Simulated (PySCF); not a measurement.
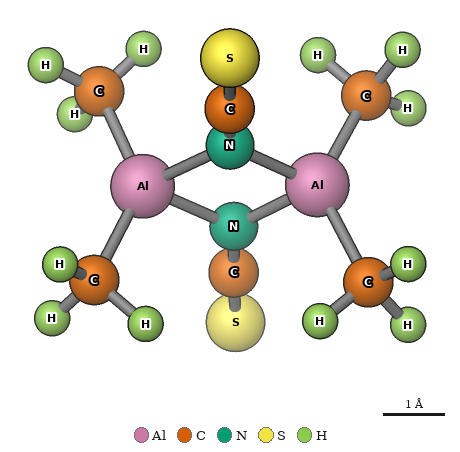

This is the input geometry for a relaxation of C6H12Al2N2S2. Style: ball-and-stick. Shown at a tilt.

The start comes from GFN2-xTB. Its atoms were then displaced at random by about 0.03 Å.

Level of theory: PySCF, PBE0-D3(BJ)/def2-SVP geometry optimisation, gas phase.

```xyz
24

Al    0.0955    1.1820   -0.7564
C    -0.7253    1.0561   -2.6069
C     0.7584    2.7338    0.2680
N    -1.1153    0.3151    0.4337
C    -2.3274    0.5633    0.8180
S    -3.7474    0.9507    1.3600
Al    0.0020   -1.2545    0.7678
C     0.7530   -1.0040    2.5830
C    -0.8040   -2.7533   -0.1914
N     1.1991   -0.3250   -0.4474
C     2.2683   -0.6173   -0.8881
S     3.7075   -0.9776   -1.4556
H    -1.6780    1.7238   -2.7933
H    -0.0398    1.3622   -3.3548
H    -1.0235    0.0058   -2.8194
H     1.7379    3.1795   -0.1240
H     0.1448    3.6261    0.3866
H     1.0447    2.4440    1.3313
H     1.3786   -1.8546    2.8867
H     1.1963   -0.0672    2.7300
H    -0.1270   -1.0018    3.3332
H    -1.6262   -3.2891    0.2376
H    -1.1393   -2.4338   -1.3048
H    -0.0904   -3.5650   -0.4338
```

Q: Where does the relaxation end?

A: H21 moves most after the best rigid fit: 0.48 Å. By element the largest moves are H 0.48 Å, C 0.21 Å, N 0.11 Å, Al 0.10 Å, S 0.09 Å. Among the contacts that change: C9–H23 1.206 → 1.102 Å, Al1–N10 1.893 → 1.991 Å, Al1–N4 1.906 → 1.993 Å, N4–C5 1.296 → 1.215 Å. Bond angles that change, for instance: Al1–C3–H17 120.7° → 111.4°, Al7–C9–H22 120.3° → 111.5°, H23–C9–H24 99.9° → 107.4°. Over 19 geometry steps the energy falls by 25.9 kcal/mol. The run took 5.5 min on 2 threads of Intel(R) Xeon(R) 6975P-C (shared host).

History of the run:

```tsv
step	E − E(0), kcal/mol
0	0.00
1	-23.57
2	-25.09
3	-25.54
4	-25.63
5	-25.70
6	-25.73
7	-25.75
8	-25.77
9	-25.78
10	-25.79
11	-25.80
12	-25.82
13	-25.83
14	-25.84
15	-25.86
16	-25.87
17	-25.88
18	-25.89
19	-25.90
```

Final geometry:

```xyz
24

Al    0.0290    1.2498   -0.7751
C    -0.6656    1.1796   -2.5960
C     0.7607    2.8123    0.1346
N    -1.2251    0.3084    0.4545
C    -2.3206    0.6110    0.8851
S    -3.7306    1.0000    1.4365
Al   -0.0418   -1.2635    0.7695
C     0.6562   -1.1883    2.5890
C    -0.7869   -2.8158   -0.1464
N     1.2136   -0.3189   -0.4583
C     2.3220   -0.6004   -0.8699
S     3.7475   -0.9628   -1.3989
H    -1.5153    1.8714   -2.7250
H     0.1018    1.4733   -3.3318
H    -1.0171    0.1714   -2.8687
H     1.6351    3.2187   -0.4010
H     0.0169    3.6242    0.1995
H     1.0827    2.5765    1.1618
H     1.5119   -1.8715    2.7226
H     0.9999   -0.1751    2.8531
H    -0.1085   -1.4812    3.3279
H    -1.6646   -3.2174    0.3872
H    -1.1077   -2.5681   -1.1713
H    -0.0511   -3.6342   -0.2190
```

After the run, drawn alike:

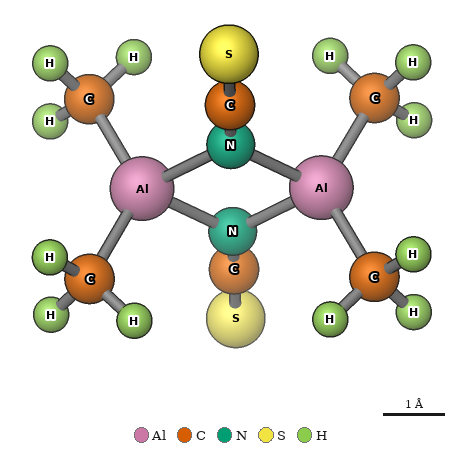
